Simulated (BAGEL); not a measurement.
# RI-MP2/def2-SVPD (density fitting with qzvpp-jkfit) run of [B2PH6]− (SMILES BP[BH3-])

Aim: the energy change on altering one bond length of [B2PH6]− at RI-MP2/def2-SVPD (density fitting with qzvpp-jkfit), from 2 runs. 

Program for the calculation: BAGEL 1.2.2.

## Step 1: The system as given

[B2PH6]−: 9 atoms, total charge -1, spin state singlet. SMILES: `BP[BH3-]`. The shape is that of a GFN2-xTB optimisation.

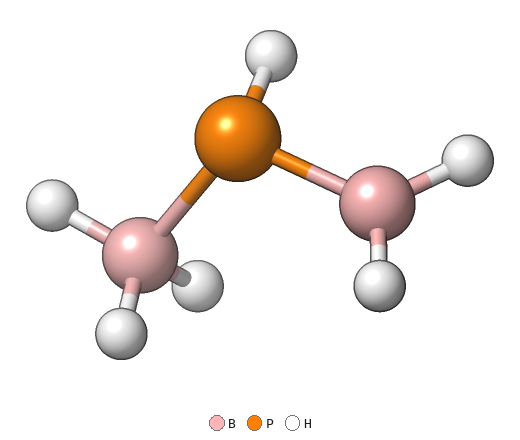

Viewed from a chosen angle; boron pink, phosphorus orange, hydrogen white.

## Step 2: A single-point energy at RI-MP2/def2-SVPD (density fitting with qzvpp-jkfit)

The input, input.json:

```json
{ "bagel": [

{
  "title": "molecule",
  "basis": "def2-svpd.json",
  "df_basis": "qzvpp-jkfit",
  "angstrom": "true",
  "geometry": [
    { "atom": "B", "xyz": [   -1.048220,    0.924770,   -0.958900 ] },
    { "atom": "P", "xyz": [    0.653540,    0.543180,   -0.478640 ] },
    { "atom": "B", "xyz": [    0.663670,   -1.090890,    0.712500 ] },
    { "atom": "H", "xyz": [   -1.647740,    0.145020,   -1.615970 ] },
    { "atom": "H", "xyz": [   -1.545140,    1.981940,   -0.763540 ] },
    { "atom": "H", "xyz": [    0.935590,    1.601400,    0.376270 ] },
    { "atom": "H", "xyz": [    1.796500,   -1.247810,    1.078930 ] },
    { "atom": "H", "xyz": [    0.277510,   -1.994640,    0.019460 ] },
    { "atom": "H", "xyz": [   -0.085710,   -0.862970,    1.629880 ] }
  ]
},
{
  "title": "hf",
  "charge": -1
},
{
  "title": "mp2",
  "charge": -1,
  "ncore": 7
}

]}
```

The basis set def2-SVPD is read from a file made from the Basis Set Exchange's data (not shown).

Command:

```
$ BAGEL_NUM_THREADS=1 BAGEL input.json > input.out
```

The log of the run:

```text
* using 1 threads per process

  ===============================================================
  ===============================================================

  *** Geometry ***

  { "atom" : "B", "xyz" : [     -1.980849,      1.747562,     -1.812058 ] },
  { "atom" : "P", "xyz" : [      1.235012,      1.026461,     -0.904499 ] },
  { "atom" : "B", "xyz" : [      1.254155,     -2.061483,      1.346430 ] },
  { "atom" : "H", "xyz" : [     -3.113777,      0.274048,     -3.053741 ] },
  { "atom" : "H", "xyz" : [     -2.919891,      3.745324,     -1.442881 ] },
  { "atom" : "H", "xyz" : [      1.768009,      3.026207,      0.711047 ] },
  { "atom" : "H", "xyz" : [      3.394893,     -2.358019,      2.038882 ] },
  { "atom" : "H", "xyz" : [      0.524418,     -3.769323,      0.036774 ] },
  { "atom" : "H", "xyz" : [     -0.161968,     -1.630777,      3.080027 ] },

  Number of auxiliary basis functions:      386

  Since a DF basis is specified, we compute 2- and 3-index integrals:
    o Being stored without compression. Storage requirement is 0.039 GB

  Number of basis functions:      112
  Number of electrons      :       31

    * METHOD: MOLECULE                             1.33

  *** RHF ***

  === Nuclear Repulsion ===
    86.0354946302

      * DIIS with orbital gradients will be used.

  === RHF iteration (def2-svpd.json) ===
      0       -393.30927959          0.01439165           0.26
      1       -393.42574521          0.00558860           0.22
      2       -393.44231622          0.00132939           0.16
      3       -393.44405752          0.00030019           0.29
      4       -393.44418508          0.00012183           0.17
      5       -393.44421498          0.00003657           0.31
      6       -393.44421743          0.00001354           0.32
      7       -393.44421776          0.00000563           0.23
      8       -393.44421780          0.00000143           0.46
      9       -393.44421781          0.00000054           0.47
     10       -393.44421781          0.00000022           0.48
     11       -393.44421781          0.00000009           0.38
     12       -393.44421781          0.00000003           0.30
     13       -393.44421781          0.00000001           0.13
     14       -393.44421781          0.00000001           0.22
    * SCF iteration converged.

    * Permanent dipole moment:
           (    0.333935,    -1.095913,     0.524355) a.u.

    * METHOD: HF                                   4.91

  *** RHF ***

  === Nuclear Repulsion ===
    86.0354946302

      * DIIS with orbital gradients will be used.

  === RHF iteration (def2-svpd.json) ===
      0       -393.44421781          0.00000000           0.24
    * SCF iteration converged.

    * Permanent dipole moment:
           (    0.333935,    -1.095914,     0.524355) a.u.

  === DF-MP2 calculation ===

    * freezing 7 orbitals
    * 3-index integral transformation done
    * assembly done

      MP2 correlation energy:   -0.3524019797      0.15

      MP2 total energy:       -393.7966197883

    * METHOD: MP2                                  0.81

  ===============================================================
```

It took 8.2 s on 1 thread of Intel Xeon at 2.50GHz (Skylake/Cascade Lake), shared host.

## Step 3: The distorted shape

The input, calc.json:

```json
{ "bagel": [

{
  "title": "molecule",
  "basis": "def2-svpd.json",
  "df_basis": "qzvpp-jkfit",
  "angstrom": true,
  "geometry": [
    { "atom": "B", "xyz": [   -1.614660,    1.003233,   -1.142123 ] },
    { "atom": "P", "xyz": [    0.087100,    0.621643,   -0.661863 ] },
    { "atom": "B", "xyz": [    0.097230,   -1.012427,    0.529277 ] },
    { "atom": "H", "xyz": [   -2.214180,    0.223483,   -1.799193 ] },
    { "atom": "H", "xyz": [   -2.111580,    2.060403,   -0.946763 ] },
    { "atom": "H", "xyz": [    0.369150,    1.679863,    0.193047 ] },
    { "atom": "H", "xyz": [    1.796500,   -1.247810,    1.078930 ] },
    { "atom": "H", "xyz": [   -0.288930,   -1.916177,   -0.163763 ] },
    { "atom": "H", "xyz": [   -0.652150,   -0.784507,    1.446657 ] }
  ]
},
{ "title": "hf", "charge": -1 },
{ "title": "mp2", "charge": -1, "ncore": 7 }

]}
```

The basis set def2-SVPD is read from a file made from the Basis Set Exchange's data (not shown).

Command:

```
$ BAGEL_NUM_THREADS=1 BAGEL calc.json > calc.out
```

The log of the run:

```text
* using 1 threads per process

  ===============================================================
  ===============================================================

  *** Geometry ***

  { "atom" : "B", "xyz" : [     -3.051265,      1.895836,     -2.158300 ] },
  { "atom" : "P", "xyz" : [      0.164595,      1.174735,     -1.250740 ] },
  { "atom" : "B", "xyz" : [      0.183738,     -1.913210,      1.000189 ] },
  { "atom" : "H", "xyz" : [     -4.184194,      0.422322,     -3.399982 ] },
  { "atom" : "H", "xyz" : [     -3.990308,      3.893597,     -1.789123 ] },
  { "atom" : "H", "xyz" : [      0.697592,      3.174481,      0.364806 ] },
  { "atom" : "H", "xyz" : [      3.394893,     -2.358019,      2.038882 ] },
  { "atom" : "H", "xyz" : [     -0.545999,     -3.621050,     -0.309467 ] },
  { "atom" : "H", "xyz" : [     -1.232385,     -1.482503,      2.733786 ] },

  Number of auxiliary basis functions:      386

  Since a DF basis is specified, we compute 2- and 3-index integrals:
    o Being stored without compression. Storage requirement is 0.039 GB

  Number of basis functions:      112
  Number of electrons      :       31

    * METHOD: MOLECULE                             1.55

  *** RHF ***

  === Nuclear Repulsion ===
    84.6488005344

      * DIIS with orbital gradients will be used.

  === RHF iteration (def2-svpd.json) ===
      0       -393.27175331          0.01305693           0.29
      1       -393.37600924          0.00530120           0.22
      2       -393.39203794          0.00138777           0.28
      3       -393.39405351          0.00029896           0.66
      4       -393.39419139          0.00012857           0.53
      5       -393.39422482          0.00003544           0.13
      6       -393.39422723          0.00001214           0.31
      7       -393.39422751          0.00000353           0.36
      8       -393.39422753          0.00000114           0.17
      9       -393.39422753          0.00000045           0.35
     10       -393.39422753          0.00000019           0.31
     11       -393.39422753          0.00000008           0.49
     12       -393.39422753          0.00000003           0.21
     13       -393.39422753          0.00000001           0.26
     14       -393.39422753          0.00000001           0.29
    * SCF iteration converged.

    * Permanent dipole moment:
           (    1.152896,    -1.390401,     0.918374) a.u.

    * METHOD: HF                                   5.93

  *** RHF ***

  === Nuclear Repulsion ===
    84.6488005344

      * DIIS with orbital gradients will be used.

  === RHF iteration (def2-svpd.json) ===
      0       -393.39422753          0.00000000           0.33
    * SCF iteration converged.

    * Permanent dipole moment:
           (    1.152896,    -1.390401,     0.918374) a.u.

  === DF-MP2 calculation ===

    * freezing 7 orbitals
    * 3-index integral transformation done
    * assembly done

      MP2 correlation energy:   -0.3504814753      0.22

      MP2 total energy:       -393.7447090088

    * METHOD: MP2                                  0.93

  ===============================================================
```

It took 9.9 s on 1 thread of Intel Xeon at 2.50GHz (Skylake/Cascade Lake), shared host.

## Step 4: Results

At RI-MP2/def2-SVPD (density fitting with qzvpp-jkfit), 7 core orbitals frozen:

| quantity | value |
| --- | --- |
| first shape: total energy | -393.79662 Eh |
| first shape: correlation energy (7 core orbitals frozen) | -352.4 mEh |
| distorted shape: total energy | -393.74471 Eh |
| distorted shape: correlation energy (7 core orbitals frozen) | -350.5 mEh |
| energy change with the B3–H7 bond stretched from 1.201 to 1.801 Å | 1.413 eV |

What this shows: With the B3–H7 bond stretched from 1.201 to 1.801 Å the energy rises by 1.41 eV (136 kJ/mol). The first shape isn't relaxed at this level, so the change isn't measured from a minimum.
